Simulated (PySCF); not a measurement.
## Electronic structure of C4H13MoN (Mo(NH)Me4) in real space

Input file:

```
{"job": {"kind": "uv", "xc": "B3LYP", "basis": "def2-SVPD", "ip": false, "nstates": 10}, "charge": 0, "multiplicity": 1}
Mo     0.213422     0.150046     0.419541
N      0.008527    -0.047644     2.093561
H     -0.054644    -0.262826     3.083326
C      2.135940    -0.256982    -0.385506
H      2.714993    -1.038340     0.127307
H      2.668796     0.706564    -0.232146
H      2.118686    -0.476413    -1.466115
C     -0.227877     2.145210    -0.087290
H      0.781211     2.563829     0.139969
H     -0.957083     2.670332     0.542804
H     -0.463963     2.319236    -1.148345
C     -1.837408     0.062171    -0.347353
H     -1.740908     0.079763    -1.447520
H     -2.433386     0.934567    -0.045243
H     -2.374483    -0.851557    -0.066900
C     -0.128680    -1.906541    -0.187036
H      0.753939    -2.488450     0.121907
H     -0.214454    -1.952620    -1.284815
H     -1.025375    -2.356896     0.254452
```

Command:

```sh
OMP_NUM_THREADS=1 python probes_run.py task.json out
```

Geometry: PBE0-D3(BJ)/def2-SVP; core potentials replace the inner electrons of Mo.

The calculation used PySCF, B3LYP/def2-SVPD, SCF density, gas phase, scalar-relativistic core potentials on the heavy atoms.

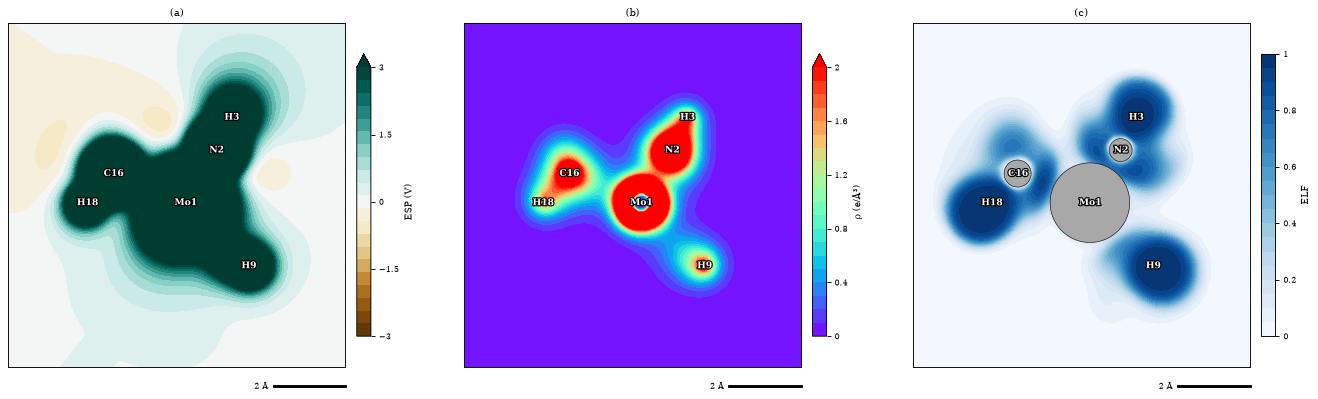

Figure 1. (a) electrostatic potential; (b) electron density; (c) electron localisation function on the plane of atoms N2, Mo1 and C16. Grey discs cover the atomic cores in the ELF map.

What do the fields say about this system?

Atoms in the plane: Mo, N, H and C.
Mo–N (1.70 Å): the density is about 1.8 e/Å³ at the midpoint; the ELF peaks at about 0.75 in the valence shell of N, 0.5 Å from its nucleus, and drops to about 0.35 between the two atoms.
N–H (1.01 Å): ρ at the midpoint is about 2.8 e/Å³; the ELF climbs to about 1 towards the hydrogen, as it does in any bond to H (an ordinary covalent bond to hydrogen).
C–Mo (2.17 Å): the density is about 0.8 e/Å³ at the midpoint; the ELF peaks at about 0.90 in the valence shell of C, 0.7 Å from its nucleus, and is about 0.55 at the midpoint.
C–H (1.10 Å): ρ is about 1.9 e/Å³ halfway; the ELF climbs to about 1 towards the hydrogen (an ordinary covalent bond to hydrogen).
In this plane, outside the dense part of the molecule, the potential is most negative (−0.6 V) near N2.

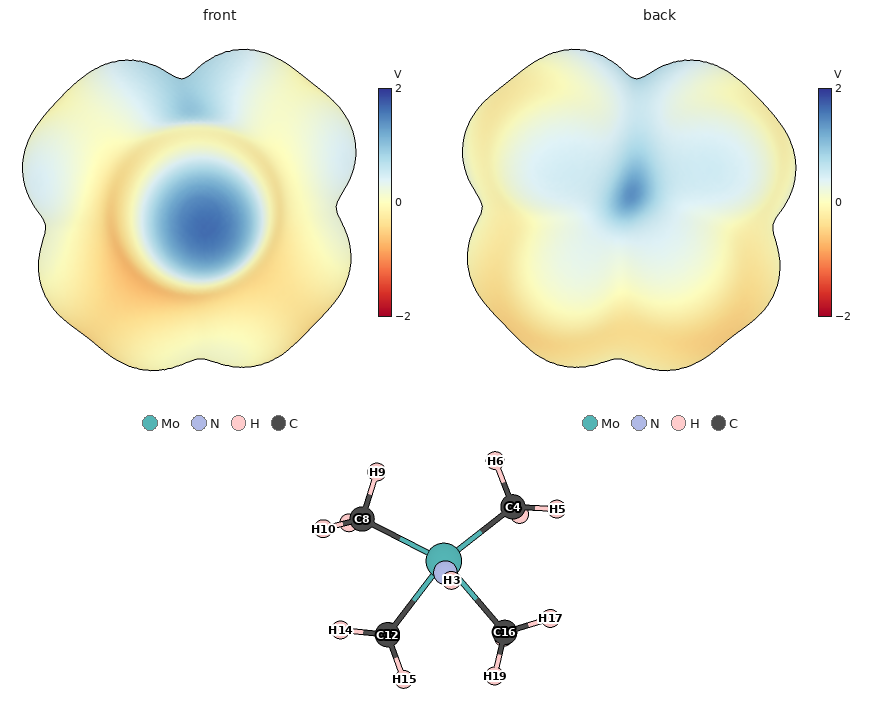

Figure 2. The electrostatic potential painted on the density surface at 0.001 e/bohr³, seen from the front and from behind; the colour scale runs from red (negative) to blue (positive). The bare structure is drawn below in the same view.

Describe the electrostatic potential map.

The most negative region (about −0.7 V, or −16 kcal/mol for a unit charge) lies over Mo1, N2 and C12, the most positive (about +1.6 V, or +37 kcal/mol for a unit charge) over H3.

Run time: the TDDFT B3LYP/def2-SVPD run behind this (19 atoms in its input) took 2.6 min (wall time) on one thread of Intel Xeon at 2.5 GHz, with a peak memory of 1 GiB. The host was shared, so the time is rough.
